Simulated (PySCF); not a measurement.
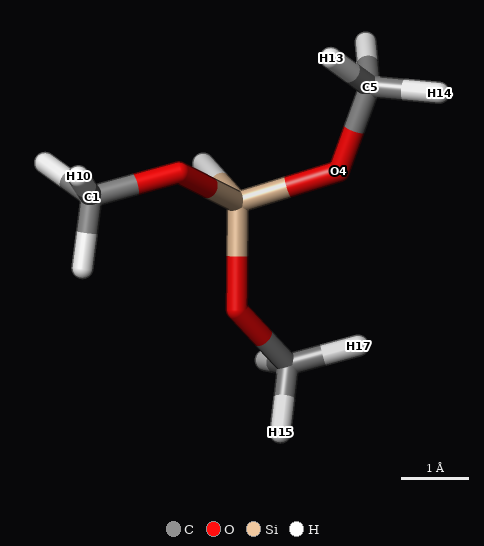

Figure 1. The starting structure (stick view, seen at a tilt; atoms are numbered from 1 in the order of the input).

**Geometry relaxation, with input and output: C3H10O3Si**

C3H10O3Si (trimethoxysilane), computed with PBE0-D3(BJ)/ma-def2-SVP geometry optimisation, gas phase (PySCF 2.14.0).

**The input**
```
{"job": {"xc": "PBE0", "basis": "ma-def2-SVP", "d3": "d3bj", "grid": 1, "kind": "geom"}, "charge": 0, "multiplicity": 1}
C      2.294029    -1.247856     0.639258
O      0.903194    -1.145280     0.535240
Si     0.041176    -0.039390    -0.269931
O     -1.508802    -0.206958     0.158891
C     -2.293498    -1.364011     0.129022
O      0.532448     1.423760     0.213008
C     -0.050711     2.662151    -0.074119
H      2.721061    -1.599891    -0.302844
H      2.736264    -0.282267     0.887420
H      2.516884    -1.966508     1.428799
H      0.205105    -0.196260    -1.717879
H     -2.541781    -1.628581    -0.901507
H     -1.767688    -2.200622     0.590830
H     -3.211550    -1.158602     0.680916
H      0.413654     3.407822     0.572179
H      0.121724     2.930635    -1.119134
H     -1.125505     2.635918     0.109871
```

The first line tells a small driver script what to run in PySCF; the rest is the geometry in Å.

Machine: 1 CPU thread, shared host.

Command:
```bash
OMP_NUM_THREADS=1 python <driver script> task.json out
```

**What the program printed**
```
step   0  E = -634.75562862  max force = 0.018026
step   1  E = -634.75904963  max force = 0.002133
step   2  E = -634.75913472  max force = 0.000427
step   3  E = -634.75921746  max force = 0.001301
step   4  E = -634.75932623  max force = 0.002065
step   5  E = -634.75938508  max force = 0.001322
step   6  E = -634.75941449  max force = 0.000145
step   7  E = -634.75941937  max force = 0.000140
optimisation converged
```

**Trajectory as extended XYZ (Å, eV, eV/Å), 8 frames, from step=0 to step=7**
```
17
Properties=species:S:1:pos:R:3:forces:R:3 step=0 energy=-17272.58044
C     2.2940   -1.2479    0.6393   -0.3929  -0.0253  -0.0654
O     0.9032   -1.1453    0.5352    0.3452  -0.7573   0.4845
Si    0.0412   -0.0394   -0.2699    0.0495  -0.0444  -0.4494
O    -1.5088   -0.2070    0.1589   -0.9269   0.1021   0.2537
C    -2.2935   -1.3640    0.1290    0.1868   0.3505  -0.0412
O     0.5324    1.4238    0.2130    0.4651   0.7568   0.3186
C    -0.0507    2.6622   -0.0741    0.2119  -0.3324   0.0389
H     2.7211   -1.5999   -0.3028    0.2736  -0.1727  -0.2772
H     2.7363   -0.2823    0.8874    0.2562   0.3262   0.1593
H     2.5169   -1.9665    1.4288    0.2010  -0.1885   0.1968
H     0.2051   -0.1963   -1.7179    0.0580  -0.0554  -0.5028
H    -2.5418   -1.6286   -0.9015   -0.2039  -0.1768  -0.3366
H    -1.7677   -2.2006    0.5908    0.1024  -0.3689   0.2191
H    -3.2115   -1.1586    0.6809   -0.3061  -0.0695   0.1251
H     0.4137    3.4078    0.5722    0.0570   0.3111   0.1248
H     0.1217    2.9306   -1.1191    0.0395   0.2393  -0.3546
H    -1.1255    2.6359    0.1099   -0.4163   0.1052   0.1062
17
Properties=species:S:1:pos:R:3:forces:R:3 step=1 energy=-17272.67353
C     2.3186   -1.2609    0.6436    0.1097   0.0048   0.0067
O     0.9228   -1.1748    0.5511   -0.0901   0.0487   0.0046
Si    0.0374   -0.0425   -0.2583    0.0087  -0.0049  -0.0405
O    -1.5472   -0.2102    0.1684    0.0837   0.0570   0.0270
C    -2.3243   -1.3756    0.1284   -0.0517  -0.0993  -0.0008
O     0.5492    1.4533    0.2113    0.0014  -0.0939   0.0242
C    -0.0429    2.6889   -0.0846   -0.0544   0.0903  -0.0224
H     2.7701   -1.6002   -0.3070   -0.0271   0.0175   0.0194
H     2.7709   -0.2918    0.9201   -0.0297  -0.0335  -0.0050
H     2.5734   -1.9959    1.4231   -0.0182   0.0215  -0.0293
H     0.2008   -0.2080   -1.7306   -0.0059  -0.0027   0.0163
H    -2.5710   -1.6664   -0.9095    0.0220   0.0174   0.0247
H    -1.8143   -2.2242    0.6181   -0.0154   0.0412  -0.0115
H    -3.2687   -1.1856    0.6622    0.0339   0.0046  -0.0216
H     0.4271    3.4623    0.5431   -0.0074  -0.0340  -0.0215
H     0.1074    2.9704   -1.1434   -0.0038  -0.0262   0.0285
H    -1.1272    2.6839    0.1260    0.0444  -0.0082   0.0012
17
Properties=species:S:1:pos:R:3:forces:R:3 step=2 energy=-17272.67585
C     2.3204   -1.2534    0.6423   -0.0060   0.0078   0.0030
O     0.9215   -1.1719    0.5614   -0.0007   0.0054  -0.0028
Si    0.0365   -0.0452   -0.2543   -0.0024   0.0013   0.0220
O    -1.5446   -0.2091    0.1832    0.0063  -0.0020   0.0040
C    -2.3227   -1.3760    0.1315    0.0101   0.0014   0.0050
O     0.5491    1.4493    0.2152   -0.0029  -0.0030  -0.0098
C    -0.0447    2.6841   -0.0899   -0.0033  -0.0074   0.0044
H     2.7646   -1.5744   -0.3166   -0.0011   0.0055  -0.0062
H     2.7669   -0.2868    0.9315   -0.0029  -0.0043   0.0026
H     2.5815   -1.9993    1.4076   -0.0001  -0.0019  -0.0068
H     0.1947   -0.2163   -1.7258   -0.0032  -0.0026   0.0028
H    -2.5481   -1.6687   -0.9095    0.0066  -0.0011  -0.0049
H    -1.8211   -2.2204    0.6342   -0.0053   0.0045   0.0016
H    -3.2753   -1.1820    0.6464   -0.0001   0.0021  -0.0076
H     0.4359    3.4621    0.5218    0.0032  -0.0015  -0.0064
H     0.0928    2.9493   -1.1533   -0.0040  -0.0055  -0.0040
H    -1.1247    2.6820    0.1359    0.0057   0.0012   0.0032
17
Properties=species:S:1:pos:R:3:forces:R:3 step=3 energy=-17272.67810
C     2.3268   -1.2402    0.6382   -0.0669  -0.0001   0.0046
O     0.9248   -1.1684    0.5818    0.0546  -0.0219  -0.0020
Si    0.0334   -0.0502   -0.2367   -0.0063   0.0032   0.0304
O    -1.5430   -0.2101    0.2160   -0.0440  -0.0365  -0.0063
C    -2.3221   -1.3764    0.1402    0.0337   0.0588   0.0098
O     0.5490    1.4462    0.2192   -0.0024   0.0543  -0.0224
C    -0.0478    2.6762   -0.1040    0.0320  -0.0553   0.0198
H     2.7585   -1.5199   -0.3385    0.0143  -0.0006  -0.0210
H     2.7664   -0.2809    0.9573    0.0154   0.0150   0.0077
H     2.6041   -2.0119    1.3702    0.0141  -0.0168   0.0075
H     0.1790   -0.2342   -1.7079   -0.0028  -0.0020  -0.0030
H    -2.5017   -1.6783   -0.9064   -0.0023  -0.0127  -0.0218
H    -1.8442   -2.2152    0.6727    0.0012  -0.0198   0.0108
H    -3.2946   -1.1737    0.6109   -0.0231  -0.0019   0.0013
H     0.4565    3.4668    0.4697    0.0086   0.0215   0.0026
H     0.0579    2.9087   -1.1780   -0.0052   0.0070  -0.0233
H    -1.1192    2.6854    0.1559   -0.0208   0.0078   0.0053
17
Properties=species:S:1:pos:R:3:forces:R:3 step=4 energy=-17272.68106
C     2.3477   -1.2133    0.6240   -0.1062  -0.0074   0.0131
O     0.9426   -1.1592    0.6262    0.0982  -0.0377  -0.0101
Si    0.0262   -0.0622   -0.1921   -0.0113   0.0046   0.0444
O    -1.5396   -0.2191    0.2954   -0.0780  -0.0679  -0.0273
C    -2.3267   -1.3765    0.1665    0.0465   0.0954   0.0191
O     0.5460    1.4432    0.2251   -0.0007   0.0992  -0.0331
C    -0.0548    2.6607   -0.1386    0.0537  -0.0858   0.0314
H     2.7477   -1.3944   -0.3887    0.0218  -0.0037  -0.0282
H     2.7831   -0.2791    1.0136    0.0276   0.0248   0.0090
H     2.6612   -2.0436    1.2715    0.0259  -0.0285   0.0170
H     0.1385   -0.2758   -1.6624   -0.0031   0.0001  -0.0096
H    -2.4026   -1.7048   -0.8848   -0.0065  -0.0185  -0.0294
H    -1.9182   -2.2058    0.7662    0.0034  -0.0334   0.0159
H    -3.3382   -1.1476    0.5291   -0.0428  -0.0054   0.0076
H     0.5029    3.4771    0.3404    0.0139   0.0381   0.0073
H    -0.0272    2.8179   -1.2308   -0.0065   0.0126  -0.0342
H    -1.1029    2.7067    0.1985   -0.0360   0.0134   0.0070
17
Properties=species:S:1:pos:R:3:forces:R:3 step=5 energy=-17272.68266
C     2.3617   -1.2034    0.6145   -0.0680  -0.0056   0.0083
O     0.9575   -1.1535    0.6468    0.0649  -0.0247  -0.0076
Si    0.0221   -0.0677   -0.1660   -0.0080   0.0013   0.0223
O    -1.5389   -0.2274    0.3374   -0.0512  -0.0446  -0.0163
C    -2.3347   -1.3752    0.1864    0.0314   0.0596   0.0101
O     0.5433    1.4445    0.2265   -0.0010   0.0654  -0.0189
C    -0.0557    2.6547   -0.1608    0.0321  -0.0532   0.0213
H     2.7442   -1.3323   -0.4136    0.0132  -0.0041  -0.0159
H     2.8028   -0.2876    1.0406    0.0187   0.0160   0.0056
H     2.6912   -2.0637    1.2138    0.0158  -0.0186   0.0118
H     0.1137   -0.2956   -1.6360    0.0001   0.0019  -0.0070
H    -2.3597   -1.7232   -0.8616   -0.0050  -0.0121  -0.0163
H    -1.9702   -2.1995    0.8211    0.0023  -0.0213   0.0112
H    -3.3615   -1.1277    0.4902   -0.0277  -0.0018   0.0056
H     0.5322    3.4822    0.2608    0.0094   0.0247   0.0036
H    -0.0737    2.7692   -1.2589   -0.0043   0.0070  -0.0228
H    -1.0883    2.7298    0.2177   -0.0228   0.0102   0.0051
17
Properties=species:S:1:pos:R:3:forces:R:3 step=6 energy=-17272.68346
C     2.3670   -1.2073    0.6107   -0.0032   0.0002  -0.0001
O     0.9645   -1.1502    0.6492    0.0075  -0.0026   0.0001
Si    0.0208   -0.0665   -0.1580   -0.0013   0.0004  -0.0030
O    -1.5394   -0.2311    0.3484   -0.0069  -0.0034   0.0030
C    -2.3397   -1.3744    0.1991    0.0033   0.0028  -0.0011
O     0.5406    1.4497    0.2251   -0.0018   0.0042   0.0019
C    -0.0545    2.6574   -0.1722    0.0012  -0.0026   0.0023
H     2.7460   -1.3275   -0.4204    0.0002  -0.0027  -0.0002
H     2.8165   -0.2981    1.0440    0.0023   0.0011  -0.0004
H     2.6964   -2.0758    1.1996   -0.0014  -0.0007   0.0012
H     0.1057   -0.2957   -1.6287    0.0017   0.0012  -0.0023
H    -2.3548   -1.7338   -0.8459   -0.0022  -0.0017   0.0000
H    -1.9882   -2.1961    0.8457    0.0004  -0.0010   0.0016
H    -3.3700   -1.1197    0.4881    0.0006   0.0018   0.0010
H     0.5463    3.4885    0.2254    0.0013   0.0016  -0.0015
H    -0.0906    2.7551   -1.2722   -0.0009  -0.0003  -0.0033
H    -1.0810    2.7485    0.2213   -0.0009   0.0017   0.0009
17
Properties=species:S:1:pos:R:3:forces:R:3 step=7 energy=-17272.68359
C     2.3673   -1.2104    0.6077    0.0072   0.0001  -0.0001
O     0.9654   -1.1486    0.6482   -0.0052   0.0033  -0.0006
Si    0.0201   -0.0648   -0.1574    0.0005  -0.0001  -0.0015
O    -1.5393   -0.2310    0.3514    0.0055   0.0043   0.0015
C    -2.3398   -1.3743    0.2064   -0.0037  -0.0065  -0.0019
O     0.5390    1.4522    0.2249   -0.0007  -0.0068   0.0029
C    -0.0541    2.6592   -0.1767   -0.0041   0.0057  -0.0010
H     2.7447   -1.3351   -0.4236   -0.0024  -0.0014   0.0020
H     2.8211   -0.3016    1.0378   -0.0011  -0.0014  -0.0021
H     2.6947   -2.0783    1.1988   -0.0020   0.0024  -0.0008
H     0.1038   -0.2929   -1.6284   -0.0001   0.0008   0.0000
H    -2.3567   -1.7371   -0.8375   -0.0005   0.0009   0.0028
H    -1.9879   -2.1944    0.8551    0.0004   0.0027  -0.0005
H    -3.3698   -1.1185    0.4960    0.0034   0.0003   0.0004
H     0.5510    3.4910    0.2131   -0.0004  -0.0020  -0.0020
H    -0.0954    2.7510   -1.2772   -0.0002  -0.0022   0.0011
H    -1.0786    2.7559    0.2210    0.0034   0.0000  -0.0001
```

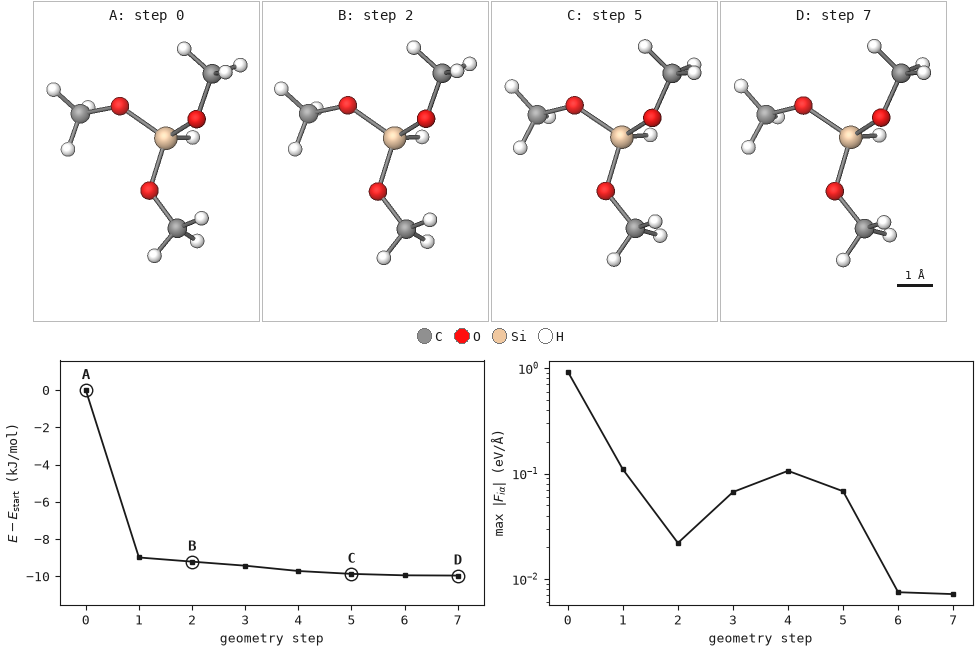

Figure 2. Frames of the relaxation (ball-and-stick view, seen at a tilt) above the curves, on which the letters mark them (steps are counted from 0).

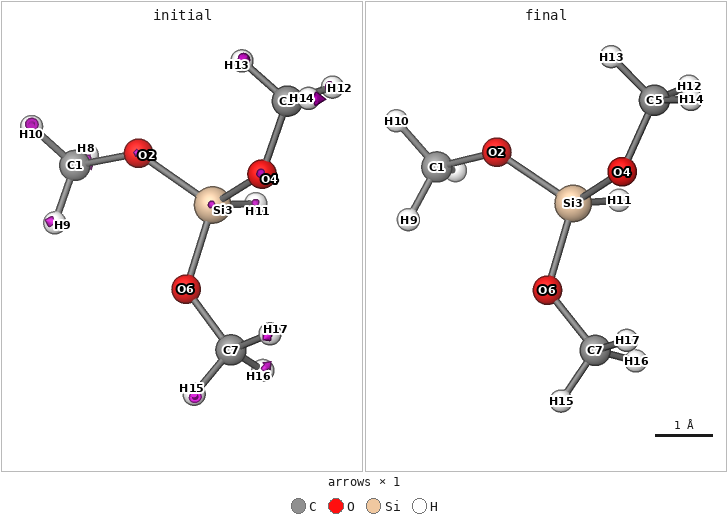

Figure 3. Before (left) and after (right) the relaxation, at one scale (ball-and-stick view, seen at a tilt). The pink arrows give the displacements, at true length. After 7 geometry steps the energy has fallen by 9.95 kJ/mol. Largest force component: 0.93 eV/Å at the start, 0.0072 eV/Å at the end. The largest move after the best rigid fit is that of H14, 0.35 Å. Largest moves by element: H 0.35 Å, O 0.15 Å, Si 0.11 Å, C 0.06 Å. Distances before and after: O2–Si3 1.617 → 1.648 Å, Si3–H11 1.466 → 1.491 Å, C1–H8 1.093 → 1.105 Å, C1–H10 1.091 → 1.100 Å. (Atoms are counted from 1 in the order of the input.)

**Key numbers**

| quantity | value |
| --- | --- |
| outcome | converged |
| total energy | −634.759419 hartree |
| dipole moment | 1.26 D |
| point group | C1 |
| wall time | 91 s |
| peak memory | 0.72 GiB |

Hardware: one thread of Arm Neoverse V2. The machine was shared with other jobs.
